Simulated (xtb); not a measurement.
# C3H5F3 (1,2,2-trifluoropropane), step by step, part 2 of 3

xtb 6.7.1 later snapshot. The steps go on from the part before.

## (3) CH4ClSi: a geometry optimisation at GFN2-xTB (run 2)

Input file coord:

```
$coord
     -1.203377596162      0.875510113539     -0.621719895002  c
      1.896907083899     -0.743229284815     -0.165540008517  si
      1.294840340594     -4.351850292401      1.185992115815  cl
     -0.898186827035      2.805298432007     -1.290304997894  h
     -2.233656279308      0.950532240687      1.168606635469  h
     -2.360645874883     -0.125855759900     -2.003676609941  h
      3.504308125506      0.589783523496      1.726642760071  h
$end
```

The run is started by

```
xtb coord --gfn2 -u 1 -o tight > run.log 2> xtb.err
```

The program printed:

```text
* xtb version 6.7.1
   ID    Z sym.   atoms
    1    6 c      1
    2   14 si     2
    3   17 cl     3
    4    1 h      4-7

           -------------------------------------------------
          |                Calculation Setup                |
           -------------------------------------------------

          program call               : xtb coord --gfn2 -u 1 -o tight
          coordinate file            : coord
          omp threads                :                     1

           -------------------------------------------------
          |                 G F N 2 - x T B                 |
           -------------------------------------------------

      * Hamiltonian:
        H0-scaling (s, p, d)           1.850000    2.230000    2.230000
        zeta-weighting                 0.500000
      * Dispersion:
        s8                             2.700000
        a1                             0.520000
        a2                             5.000000
        s9                             5.000000
      * Repulsion:
        kExp                           1.500000    1.000000
        rExp                           1.000000
      * Coulomb:
        alpha                          2.000000
        third order                    shell-resolved
        anisotropic                    true
        a3                             3.000000
        a5                             4.000000
        cn-shift                       1.200000
        cn-exp                         4.000000
        max-rad                        5.000000

          ...................................................
          :                      SETUP                      :
          :.................................................:
          :  # basis functions                  28          :
          :  # atomic orbitals                  26          :
          :  # shells                           12          :
          :  # electrons                        19          :
          :  max. iterations                   250          :
          :  Hamiltonian                  GFN2-xTB          :
          :  restarted?                      false          :
          :  GBSA solvation                  false          :
          :  PC potential                    false          :
          :  electronic temp.          300.0000000     K    :
          :  accuracy                    1.0000000          :
          :  -> integral cutoff          0.2500000E+02      :
          :  -> integral neglect         0.1000000E-07      :
          :  -> SCF convergence          0.1000000E-05 Eh   :
          :  -> wf. convergence          0.1000000E-03 e    :
          :  Broyden damping             0.4000000          :
          :  net charge                          0          :
          :  unpaired electrons                  1          :
          ...................................................

 iter      E             dE          RMSdq      gap      omega  full diag
   1    -10.4885035 -0.104885E+02  0.524E+00    3.10       0.0  T
   2    -10.5130053 -0.245017E-01  0.210E+00    3.18       1.0  T
   3    -10.5134739 -0.468650E-03  0.136E+00    3.25       1.0  T
[... 10 lines of this table left out ...]
  14    -10.5139091 -0.709942E-09  0.585E-04    3.29      64.6  T

   *** convergence criteria satisfied after 14 iterations ***

         #    Occupation            Energy/Eh            Energy/eV
      -------------------------------------------------------------
         1        2.0000           -1.0465799             -28.4789
       ...           ...                  ...                  ...
         4        2.0000           -0.4822136             -13.1217
         5        2.0000           -0.4808942             -13.0858
         6        2.0000           -0.4437637             -12.0754
[... 8 lines of this table left out ...]
        15                         -0.0388139              -1.0562
       ...                                ...                  ...
        26                          0.6868314              18.6896
      -------------------------------------------------------------
                  HL-Gap            0.1208683 Eh            3.2890 eV
             Fermi-level           -0.2985590 Eh           -8.1242 eV

 SCC (total)                   0 d,  0 h,  0 min,  0.003 sec
 SCC setup                      ...        0 min,  0.000 sec (  1.549%)
 Dispersion                     ...        0 min,  0.000 sec (  0.727%)
 classical contributions        ...        0 min,  0.000 sec (  0.130%)
 integral evaluation            ...        0 min,  0.000 sec ( 12.898%)
 iterations                     ...        0 min,  0.002 sec ( 61.928%)
 molecular gradient             ...        0 min,  0.001 sec ( 20.895%)
 printout                       ...        0 min,  0.000 sec (  1.588%)

[... 3 lines left out ...]
         :: total energy             -10.436997088363 Eh    ::
[... 32 lines left out ...]
          :   energy convergence         0.1000000E-05 Eh   :
          :   grad. convergence          0.8000000E-03 Eh/α :
[... 26 lines left out ...]
 * total energy  :   -10.4369971 Eh     change       -0.7751684E-09 Eh
[... 16 lines left out ...]
 * total energy  :   -10.4380064 Eh     change       -0.1009291E-02 Eh
[... 16 lines left out ...]
 * total energy  :   -10.4380587 Eh     change       -0.5236561E-04 Eh
[... 16 lines left out ...]
 * total energy  :   -10.4381013 Eh     change       -0.4251368E-04 Eh
[... 17 lines left out ...]
 * total energy  :   -10.4381022 Eh     change       -0.9664590E-06 Eh
[... 4 lines left out ...]
   *** GEOMETRY OPTIMIZATION CONVERGED AFTER 5 ITERATIONS ***
[... 2 lines left out ...]
 total energy gain   :        -0.0011051 Eh       -0.6935 kcal/mol
[... 15 lines left out ...]
 final structure:
[... 32 lines left out ...]
          |                Final Singlepoint                |
[... 18 lines left out ...]
          :  -> SCF convergence          0.1000000E-05 Eh   :
          :  -> wf. convergence          0.1000000E-03 e    :
[... 10 lines left out ...]
   *** convergence criteria satisfied after 3 iterations ***
[... 16 lines left out ...]
 SCC (total)                   0 d,  0 h,  0 min,  0.001 sec
 SCC setup                      ...        0 min,  0.000 sec (  2.041%)
 Dispersion                     ...        0 min,  0.000 sec (  0.697%)
 classical contributions        ...        0 min,  0.000 sec (  0.235%)
 integral evaluation            ...        0 min,  0.000 sec ( 26.568%)
 iterations                     ...        0 min,  0.000 sec ( 23.102%)
 molecular gradient             ...        0 min,  0.001 sec ( 42.129%)
 printout                       ...        0 min,  0.000 sec (  4.526%)

         :::::::::::::::::::::::::::::::::::::::::::::::::::::
         ::                     SUMMARY                     ::
         :::::::::::::::::::::::::::::::::::::::::::::::::::::
         :: total energy             -10.438102226462 Eh    ::
         :: gradient norm              0.000198609565 Eh/a0 ::
         :: HOMO-LUMO gap              3.290440718916 eV    ::
         ::.................................................::
         :: SCC energy               -10.517469057568 Eh    ::
         :: -> isotropic ES            0.015264493875 Eh    ::
         :: -> anisotropic ES         -0.001213725287 Eh    ::
         :: -> anisotropic XC          0.003211678953 Eh    ::
         :: -> dispersion             -0.003745228215 Eh    ::
         :: repulsion energy           0.079366831106 Eh    ::
         :: add. restraining           0.000000000000 Eh    ::
         :: total charge               0.000000000000 e     ::
         :::::::::::::::::::::::::::::::::::::::::::::::::::::

           -------------------------------------------------
          |                Property Printout                |
           -------------------------------------------------

    * Orbital Energies and Occupations

         #    Occupation            Energy/Eh            Energy/eV
      -------------------------------------------------------------
         1        2.0000           -1.0490153             -28.5452
         2        2.0000           -0.6869407             -18.6926
         3        2.0000           -0.5690985             -15.4860
[... 17 lines of this table left out ...]
        21                          0.1834943               4.9931
       ...                                ...                  ...
        26                          0.7508239              20.4310
      -------------------------------------------------------------
                  HL-Gap            0.1209215 Eh            3.2904 eV
             Fermi-level           -0.2954973 Eh           -8.0409 eV

     #   Z          covCN         q      C6AA      α(0)
     1   6          3.650    -0.185    24.504     7.111
     2  14          2.598     0.400   179.726    29.427
     3  17          0.803    -0.279   107.918    15.892
     4   1          0.925     0.031     2.566     2.505
     5   1          0.925     0.035     2.511     2.478
     6   1          0.925     0.044     2.402     2.424
     7   1          0.919    -0.047     4.010     3.132

 Mol. C6AA /au·bohr⁶  :       1227.159559
 Mol. C8AA /au·bohr⁸  :      51703.955590
 Mol. α(0) /au        :         62.967789

Wiberg/Mayer (AO) data.
largest (>0.10) Wiberg bond orders for each atom

 ---------------------------------------------------------------------------
     #   Z sym  total        # sym  WBO       # sym  WBO       # sym  WBO
 ---------------------------------------------------------------------------
     1   6      3.984 --     4      0.993     6      0.984     5      0.981
                             2      0.919
     2  14      2.910 --     3      1.073     1      0.919     7      0.885
     3  17      1.176 --     2      1.073
     4   1      0.999 --     1      0.993
     5   1      0.999 --     1      0.981
     6   1      0.998 --     1      0.984
     7   1      0.996 --     2      0.885
 ---------------------------------------------------------------------------

Topologies differ in total number of bonds
Writing topology from bond orders to xtbtopo.mol

molecular dipole:
                 x           y           z       tot (Debye)
 q only:        0.249       0.834      -0.421
   full:       -0.127       0.678      -0.044       1.757
molecular quadrupole (traceless):
                xx          xy          yy          xz          yz          zz
 q only:        3.202       1.456      -5.031      -1.172       2.185       1.829
  q+dip:        1.698       1.493      -3.713       0.550       1.682       2.015
   full:        1.647       1.182      -3.191       0.348       1.284       1.545

           -------------------------------------------------
          |                Geometry Summary                 |
           -------------------------------------------------

      molecular mass/u    :       79.5809352
   center of mass at/Å    :        0.5608067      -1.0660759       0.2081577
  moments of inertia/u·Å² :        0.2825323E+02   0.1288837E+03   0.1517158E+03
rotational constants/cm⁻¹ :        0.5966620E+00   0.1307972E+00   0.1111132E+00

 * 6 selected distances

     #   Z          #   Z                                           value/Å
     1   6          2  14                                         1.8974788
     2  14          3  17                                         2.0391518 (max)
     1   6          4   1                                         1.0852862 (min)
     1   6          5   1                                         1.0893886
     1   6          6   1                                         1.0866612
     2  14          7   1                                         1.4595768

 * 4 distinct bonds (by element types)

   Z      Z             #   av. dist./Å        max./Å        min./Å
   1 H    6 C           3     1.0871120     1.0893886     1.0852862
   1 H   14 Si          1     1.4595768     1.4595768     1.4595768
   6 C   14 Si          1     1.8974788     1.8974788     1.8974788
  14 Si  17 Cl          1     2.0391518     2.0391518     2.0391518

optimized geometry written to: xtbopt.coord

           -------------------------------------------------
          | TOTAL ENERGY              -10.438102226462 Eh   |
          | GRADIENT NORM               0.000198609565 Eh/α |
          | HOMO-LUMO GAP               3.290440718916 eV   |
           -------------------------------------------------

------------------------------------------------------------------------
------------------------------------------------------------------------
 total:
 * wall-time:     0 d,  0 h,  0 min,  0.024 sec
 *  cpu-time:     0 d,  0 h,  0 min,  0.021 sec
 * ratio c/w:     0.904 speedup
 SCF:
 * wall-time:     0 d,  0 h,  0 min,  0.003 sec
 *  cpu-time:     0 d,  0 h,  0 min,  0.003 sec
 * ratio c/w:     1.000 speedup
 ANC optimizer:
 * wall-time:     0 d,  0 h,  0 min,  0.015 sec
 *  cpu-time:     0 d,  0 h,  0 min,  0.012 sec
 * ratio c/w:     0.845 speedup
```

Standard error:

```text
normal termination of xtb
```

Wall time 0.034 s (1 thread of Arm Neoverse V2, shared host).

The path in brief:

```tsv
step	energy from the first frame kept (eV)
0	0.0000
1	-0.0275
2	-0.0289
3	-0.0300
4	-0.0301
```

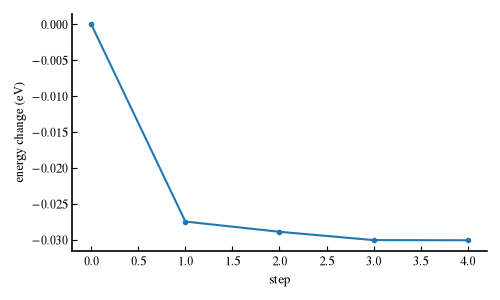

Energy along the run.

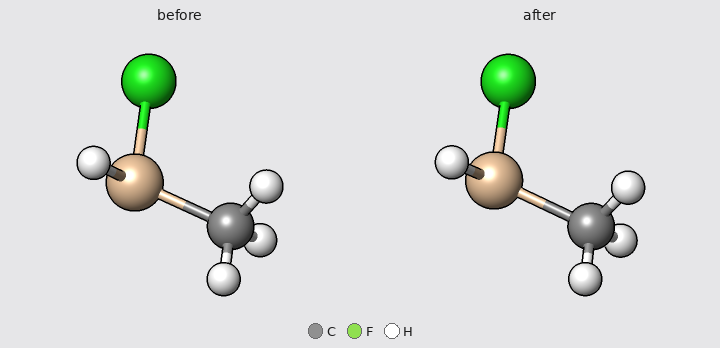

Before and after, at one scale.

After the run. Bond lengths: C1–Si2 1.897 Å, Si2–Cl3 2.039 Å, C1–H4 1.085 Å, C1–H5 1.089 Å, C1–H6 1.087 Å, Si2–H7 1.460 Å. Angles: C1–Si2–Cl3 109.7°, C1–Si2–H7 113.5°, Cl3–Si2–H7 108.3°, Si2–C1–H4 111.1°, Si2–C1–H5 110.4°, Si2–C1–H6 111.7°, H4–C1–H5 107.9°, H4–C1–H6 107.9°, H5–C1–H6 107.6°.

(Part 2 of 3 ends here.)
